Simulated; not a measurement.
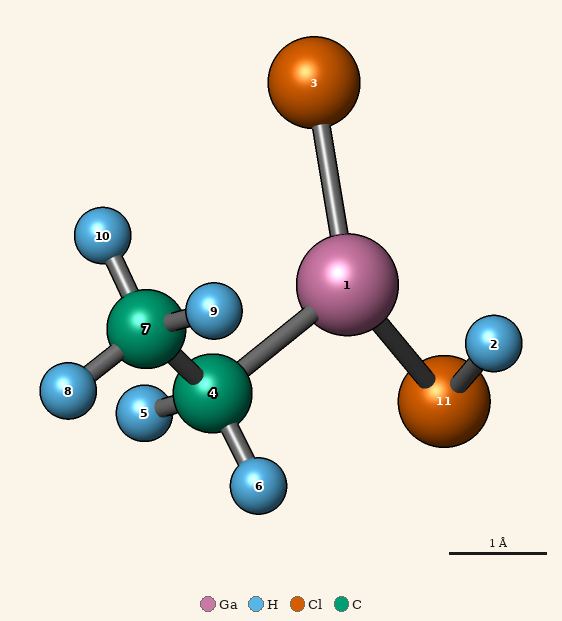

*The input geometry (ball-and-stick view, seen at a tilt; atoms are numbered from 1 in the order of the input). Sticks mark near contacts.*

# Frequency calculation, with input and output: C2H6Cl2Ga

System: C2H6Cl2Ga, multiplicity 2.
Method: UKS PBE/def2-SVP.

It belongs to a series of runs on one base structure; here: vibrations at the highest image of the band. Figures and captions count atoms from 1; the log counts them from 0 in places.

Input file
```yaml
crystal:
  periodic: [false, false, false]
  atoms:
    - { symbol: Ga, position_ang: [0.104442, 0.138406, 0.043817] }
    - { symbol: H, position_ang: [0.321548, 0.852246, 1.65869] }
    - { symbol: Cl, position_ang: [1.910115, -0.858131, -0.677896] }
    - { symbol: C, position_ang: [-1.640483, -0.024191, -0.908688] }
    - { symbol: H, position_ang: [-1.984929, -1.048197, -0.646574] }
    - { symbol: H, position_ang: [-2.341115, 0.688762, -0.428916] }
    - { symbol: C, position_ang: [-1.538092, 0.178296, -2.421618] }
    - { symbol: H, position_ang: [-2.522579, 0.01453, -2.909752] }
    - { symbol: H, position_ang: [-1.21377, 1.206218, -2.683656] }
    - { symbol: H, position_ang: [-0.818266, -0.524269, -2.888167] }
    - { symbol: Cl, position_ang: [-0.197372, -0.345266, 2.593058] }
magnetization:
  spin_polarized: true
  initial_magnetization: 1
basis:
  gaussian: { orbitals: def2-SVP }
hamiltonian:
  xc: pbe
phonons: {}
```

Run as:
```bash
dft run input.yaml --threads 4 --pin off --max-ram 5120MiB --backend cpu --events-out ev --progress --plain --runs-dir out
```

What the program printed
```
Engine: dft, aarch64-unknown-linux-gnu
Functional definition: PBE
  parameter kappa = 0.804
  parameter beta = 0.06672455060314922
  exchange = pbe_x(kappa = kappa, mu = beta*pi^2/3)
  correlation = pbe_c(beta = beta)
1409 factors; their error is unknown
mean field evaluation 1: about -79547.3799 eV, gradient 4.8e1 eV
mean field evaluation 2: about -79484.6615 eV, gradient 1.0e2 eV
mean field evaluation 4: about -79557.7976 eV, gradient 1.2e1 eV
mean field evaluation 8: about -79558.5189 eV, gradient 3.1e-1 eV
mean field evaluation 16: about -79558.4486 eV, gradient 2.2e-3 eV
mean field -79558.44864360 eV, -2923.7190609990 hartree, gradient 2.7e-5 eV, S^2 0.751205; 0 other end points of the search recorded, 0 dependent functions left out
the calculation of the forces begins
reference -79558.44868401 eV, -2923.7190624839 hartree; 42, 41 occupied and 84, 85 virtual orbitals, 1409 factors
these checks for a lower state are left out or cut short: stability, starts, cluster_reference, orbital_swaps, neighbouring_geometries, increment
1409 factors; their error is unknown
mean field -79558.44861050 eV, -2923.7190597825 hartree, gradient 1.9e-6 eV, S^2 0.751208; 0 other end points of the search recorded, 0 dependent functions left out
[... from here on the field's lines of each further geometry are left out, up to the last ...]
the calculation of the forces begins
reference -79558.44867476 eV, -2923.7190621440 hartree; 42, 41 occupied and 84, 85 virtual orbitals, 1409 factors
these checks for a lower state are left out or cut short: stability, starts, cluster_reference, orbital_swaps, neighbouring_geometries, increment
1409 factors; their error is unknown
mean field evaluation 416: about -79558.4486 eV, gradient 1.2e-6 eV
mean field -79558.44862553 eV, -2923.7190603350 hartree, gradient 1.2e-6 eV, S^2 0.751203; 0 other end points of the search recorded, 0 dependent functions left out
the calculation of the forces begins
reference -79558.44866593 eV, -2923.7190618197 hartree; 42, 41 occupied and 84, 85 virtual orbitals, 1409 factors
WARN: phonons: modes at or below zero, which the zero-point energy, F, S and C_V leave out: 1, the lowest at -351.85 cm⁻¹. A minimum has none, and a first-order saddle one
Total energy: -79558.44868401 eV, -2923.7190624839 hartree
Atom 0 at     0.104442     0.138406     0.043817 Å, force     0.010704    -0.000114    -0.002178 eV/Å
Atom 1 at     0.321548     0.852246     1.658690 Å, force    -0.004807    -0.006544     0.001820 eV/Å
Atom 2 at     1.910115    -0.858131    -0.677896 Å, force    -0.003542     0.002178     0.000552 eV/Å
Atom 3 at    -1.640483    -0.024191    -0.908688 Å, force    -0.006244     0.008082    -0.022105 eV/Å
Atom 4 at    -1.984929    -1.048197    -0.646574 Å, force     0.000059    -0.004709     0.003189 eV/Å
Atom 5 at    -2.341115     0.688762    -0.428916 Å, force     0.000966     0.001298     0.001339 eV/Å
Atom 6 at    -1.538092     0.178296    -2.421618 Å, force     0.010225     0.002159     0.016096 eV/Å
Atom 7 at    -2.522579     0.014530    -2.909752 Å, force    -0.003802    -0.002508     0.000600 eV/Å
Atom 8 at    -1.213770     1.206218    -2.683656 Å, force    -0.002341    -0.002710    -0.000478 eV/Å
Atom 9 at    -0.818266    -0.524269    -2.888167 Å, force    -0.002391    -0.000238    -0.000585 eV/Å
Atom 10 at    -0.197372    -0.345266     2.593058 Å, force     0.001174     0.003107     0.001750 eV/Å
Dipole moment:    -0.455748     0.244491    -0.259980 e Å
Vibrations: -351.85 28.78 62.27 82.52 111.96 212.92 239.84 366.94 444.78 453.48 539.75 652.41 908.78 933.10 1018.83 1140.72 1191.60 1211.75 1343.74 1378.84 1420.25 1421.53 2964.18 2985.77 3042.65 3049.23 3067.62 cm⁻¹, zero-point energy 1.876764 eV
```

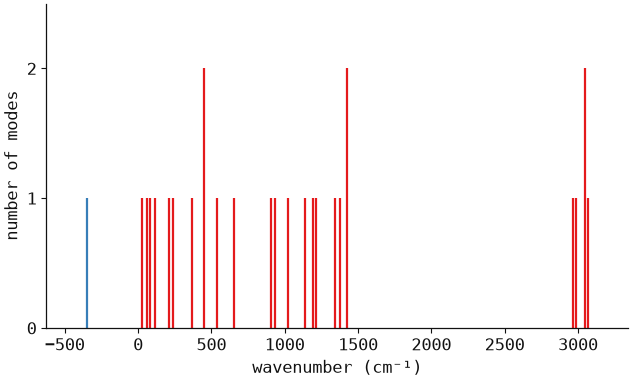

*Harmonic vibrational wavenumbers from the force constants; neighbouring modes closer than 16 cm⁻¹ are counted in one stick, and imaginary ones are drawn at negative wavenumbers.*

27 modes from 352i to 3068 cm⁻¹, 1 imaginary beyond 8i (352i cm⁻¹): a first-order saddle point, if the geometry is stationary.

Results in brief

```json
{"quantity": "outcome", "value": "converged"}
{"quantity": "total energy", "value": "−79558.4487 eV"}
{"quantity": "mean-field energy", "value": "−79558.4487 eV"}
{"quantity": "⟨S²⟩", "value": "0.751"}
{"quantity": "largest force (length of the vector)", "value": "0.024 eV/Å"}
{"quantity": "hardware", "value": "4 threads of Arm Neoverse V2, 24 GiB of memory available, shared host"}
{"quantity": "wall time", "value": "73 s (CPU time 4.6 min)"}
{"quantity": "peak memory", "value": "0.22 GiB"}
```
